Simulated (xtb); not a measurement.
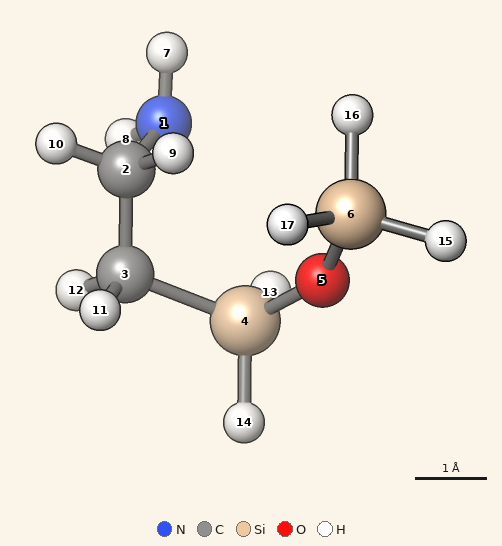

Fig. 1: The structure (ball-and-stick view, seen at a tilt; atoms are numbered from 1 in the order of the input).

## Frequency calculation of C$_{2}$H$_{11}$NOSi$_{2}$ (part 1 of 2)

- system: C$_{2}$H$_{11}$NOSi$_{2}$, SMILES NCC[SiH2]O[SiH3]
- method: GFN0-xTB (xtb 6.7.1 later snapshot)

The geometry was optimised with GFN0-xTB.

## Input (geom.xyz)
```
17

N     -0.88290900    -1.49508800     0.96978000
C      0.17937100    -0.57917000     1.31738100
C      1.28606300    -0.70689000     0.29033600
Si     0.66394600    -0.38119200    -1.45768600
O     -0.24242400     0.95031200    -1.49744600
Si    -0.96476100     2.16670700    -0.75481900
H     -1.65936700    -1.45079800     1.61746500
H     -0.54629000    -2.44910500     0.91769300
H     -0.23121800     0.43329300     1.29021300
H      0.56315700    -0.76230200     2.32590900
H      2.07767400     0.01344900     0.51359900
H      1.72299000    -1.70734200     0.34541500
H     -0.14465900    -1.50361600    -1.89806100
H      1.79857700    -0.22161300    -2.34854600
H     -1.41392100     3.10203600    -1.79046400
H     -2.13752100     1.71370400    -0.00144500
H     -0.06869800     2.87760500     0.16068700
```

## File .CHRG
```
0
```

## File .UHF
```
0
```

## File xtb.inp
```
$hess
   modify mass: 12,2.0141
   modify mass: 17,2.0141
$end
```

Command:
```bash
xtb geom.xyz --input xtb.inp --gfn 0 --hess > run.log
```

## Log
```
* xtb version 6.7.1
   ID    Z sym.   atoms
    1    7 N      1
    2    6 C      2, 3
    3   14 Si     4, 6
    4    8 O      5
    5    1 H      7-17
mass of atom  12  changed to 2.0141000000000000
mass of atom  17  changed to 2.0141000000000000

           -------------------------------------------------
          |                Calculation Setup                |
           -------------------------------------------------

          program call               : xtb geom.xyz --input xtb.inp --gfn 0 --hess
          coordinate file            : geom.xyz
          omp threads                :                     1

           -------------------------------------------------
          |                 G F N 0 - x T B                 |
           -------------------------------------------------

      * Hamiltonian:
        H0-scaling (s, p, d)           2.000000    2.486800    2.270000
        zeta-weighting                 1.000000
      * Dispersion:
        s8                             2.850000
        a1                             0.800000
        a2                             4.600000
        s9                             0.000000
      * Repulsion:
        kExp                           1.500000
        rExp                           1.000000
      * Coulomb:
        alpha                          0.000000
        third order                    atomic
        anisotropic                    false
      * Polar bond correction:
        rad-shift                      0.053700
        strength                      -0.012900
        en-exp                         3.484700
        en-scale                       0.509700

          ...................................................
          :                      SETUP                      :
          :.................................................:
          :  # basis functions                  58          :
          :  # atomic orbitals                  56          :
          :  # shells                           36          :
          :  # electrons                        38          :
          :  electronic temp.          300.0000000     K    :
          :  accuracy                    1.0000000          :
          :  -> integral cutoff          0.2500000E+02      :
          :  -> integral neglect         0.1000000E-07      :
          ...................................................
  Checking positiv definite overlap ...  done.

         #    Occupation            Energy/Eh            Energy/eV
      -------------------------------------------------------------
         1        2.0000           -0.6963583             -18.9489
       ...           ...                  ...                  ...
        13        2.0000           -0.4802523             -13.0683
        14        2.0000           -0.4760385             -12.9537
        15        2.0000           -0.4745448             -12.9130
        16        2.0000           -0.4550018             -12.3812
        17        2.0000           -0.4421392             -12.0312
        18        2.0000           -0.4395184             -11.9599
        19        2.0000           -0.4251292             -11.5684 (HOMO)
        20                         -0.2255499              -6.1375 (LUMO)
        21                         -0.2232005              -6.0736
        22                         -0.2225782              -6.0567
        23                         -0.1945526              -5.2940
        24                         -0.1911178              -5.2006
       ...                                ...                  ...
        56                          1.1121933              30.2643
      -------------------------------------------------------------
                  HL-Gap            0.1995792 Eh            5.4308 eV
             Fermi-level            0.0000000 Eh            0.0000 eV

 EHT (total)                   0 d,  0 h,  0 min,  0.007 sec
 EHT setup                      ...        0 min,  0.000 sec (  1.424%)
 Coordination number            ...        0 min,  0.000 sec (  0.610%)
 EEQ model density              ...        0 min,  0.000 sec (  1.009%)
 D4 Dispersion                  ...        0 min,  0.000 sec (  2.815%)
 Integral evaluation            ...        0 min,  0.002 sec ( 29.398%)
 Cholesky factorization         ...        0 min,  0.000 sec (  1.124%)
 Zeroth order Hamiltonian       ...        0 min,  0.001 sec ( 12.799%)
 Gradient calculation           ...        0 min,  0.003 sec ( 48.010%)

         :::::::::::::::::::::::::::::::::::::::::::::::::::::
         ::                     SUMMARY                     ::
         :::::::::::::::::::::::::::::::::::::::::::::::::::::
         :: total energy             -20.239694887062 Eh    ::
         :: gradient norm              0.000047869099 Eh/a0 ::
         :: HOMO-LUMO gap              5.430827585516 eV    ::
         ::.................................................::
         :: H0 energy                -20.264319686319 Eh    ::
         :: repulsion energy           0.241472687596 Eh    ::
         :: electrostat energy        -0.198454883636 Eh    ::
         :: -> Gsolv                   0.000000000000 Eh    ::
         ::    -> Gsasa                0.000000000000 Eh    ::
         ::    -> Gshift               0.000000000000 Eh    ::
         :: dispersion energy         -0.005698306503 Eh    ::
         :: short-range corr.         -0.012694698198 Eh    ::
         :: add. restraining           0.000000000000 Eh    ::
         :: total charge              -0.000000000000 e     ::
         :::::::::::::::::::::::::::::::::::::::::::::::::::::

           -------------------------------------------------
          |                Numerical Hessian                |
           -------------------------------------------------
step length          :   0.00500
SCC accuracy         :   0.30000
Hessian scale factor :   1.00000
frozen atoms in %    :   0.00000    0
RMS gradient         :   0.00005
estimated CPU  time      0.01 min

writing file <hessian>, containing the non-mass-weighted Hessian matrix in atomic units (Eₕ/Bohr²).

 projected vibrational frequencies (cm⁻¹)
eigval :       -0.00    -0.00    -0.00     0.00     0.00     0.00
eigval :       21.53    38.12    70.97    95.87   108.56   144.10
eigval :      215.40   243.74   378.17   413.35   428.65   476.20
eigval :      515.32   544.82   562.34   649.89   680.70   695.82
eigval :      715.35   744.61   806.09   813.36   829.09   910.35
eigval :      919.73   968.31  1089.79  1104.73  1184.37  1215.30
eigval :     1247.09  1321.32  1457.45  1469.96  1479.01  2008.07
eigval :     2045.86  2082.87  2135.68  2219.60  3029.83  3034.56
eigval :     3072.78  3393.02  3447.05
           -------------------------------------------------
          |                Property Printout                |
           -------------------------------------------------

    * Orbital Energies and Occupations

         #    Occupation            Energy/Eh            Energy/eV
      -------------------------------------------------------------
         1        2.0000           -0.6963583             -18.9489
       ...           ...                  ...                  ...
         7        2.0000           -0.5688099             -15.4781
         8        2.0000           -0.5511005             -14.9962
         9        2.0000           -0.5412982             -14.7295
        10        2.0000           -0.5082638             -13.8306
        11        2.0000           -0.4950786             -13.4718
        12        2.0000           -0.4808581             -13.0848
        13        2.0000           -0.4802523             -13.0683
        14        2.0000           -0.4760385             -12.9537
        15        2.0000           -0.4745448             -12.9130
        16        2.0000           -0.4550018             -12.3812
        17        2.0000           -0.4421392             -12.0312
        18        2.0000           -0.4395184             -11.9599
        19        2.0000           -0.4251292             -11.5684 (HOMO)
        20                         -0.2255499              -6.1375 (LUMO)
        21                         -0.2232005              -6.0736
        22                         -0.2225782              -6.0567
        23                         -0.1945526              -5.2940
        24                         -0.1911178              -5.2006
        25                         -0.1794142              -4.8821
        26                         -0.1760485              -4.7905
        27                         -0.1424129              -3.8753
        28                         -0.1232038              -3.3525
        29                         -0.1125886              -3.0637
        30                         -0.1053159              -2.8658
       ...                                ...                  ...
        56                          1.1121933              30.2643
      -------------------------------------------------------------
                  HL-Gap            0.1995792 Eh            5.4308 eV
             Fermi-level            0.0000000 Eh            0.0000 eV

     #   Z          covCN         q      C6AA      α(0)
     1   7          2.634    -1.143    58.564    11.457
     2   6          3.755     0.309    17.962     6.116
     3   6          3.707    -0.427    33.650     8.388
     4  14          3.614     0.675   132.155    21.297
     5   8          1.540    -0.681    27.084     7.034
     6  14          3.624     0.632   133.436    21.392
     7   1          0.860     0.379     0.520     1.130
     8   1          0.860     0.379     0.519     1.129
     9   1          0.924     0.046     2.367     2.406
    10   1          0.924     0.015     2.815     2.624
    11   1          0.924     0.111     1.690     2.033
    12   1          0.924     0.126     1.565     1.956
    13   1          0.921    -0.054     4.186     3.200
    14   1          0.921    -0.098     5.481     3.661
    15   1          0.918    -0.084     5.020     3.504
    16   1          0.918    -0.080     4.925     3.471
    17   1          0.918    -0.105     5.744     3.748

 Mol. C6AA /au·bohr⁶  :       4090.256386
 Mol. C8AA /au·bohr⁸  :     136645.147892
 Mol. α(0) /au        :        104.546210

Wiberg/Mayer (AO) data.
largest (>0.10) Wiberg bond orders for each atom

 ---------------------------------------------------------------------------
     #   Z sym  total        # sym  WBO       # sym  WBO       # sym  WBO
```

The xtb run behind this (17 atoms in its input) took 0.73 s of wall time on one thread of Arm Neoverse N1. The host was shared with other jobs, which can slow a run.
